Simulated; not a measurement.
# AgF: crystal structure

AgF, cubic, space group F4̄3m (No. 216), with a = 5.466 Å. This is the relaxed structure, by PBE.

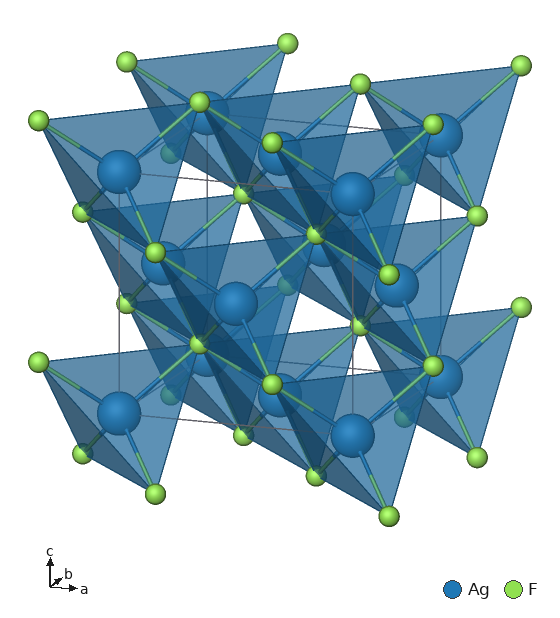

The Ag atoms sit inside the shaded polyhedra. Thin lines mark the conventional cell. Atoms beyond the cell are drawn where they complete the neighbours of those inside.

Each Ag has four F neighbours, 2.37 Å away, at the corners of a regular tetrahedron. The AgF₄ tetrahedra share corners with one another. Each F is bound to four Ag. The bonds link all atoms into one three-dimensional net.

The conventional cell holds 4 formula units in 163.3 Å³, which makes a density of 5.16 g/cm³. The structure was constructed for the calculation and doesn't come from an experiment.

Run time: 19 s on 2 threads of Intel Xeon Platinum 8488C (Sapphire Rapids), shared host (cell relaxation, PBE, AgF, 2 atoms, k-mesh 12×12×12, cutoff 420 eV).
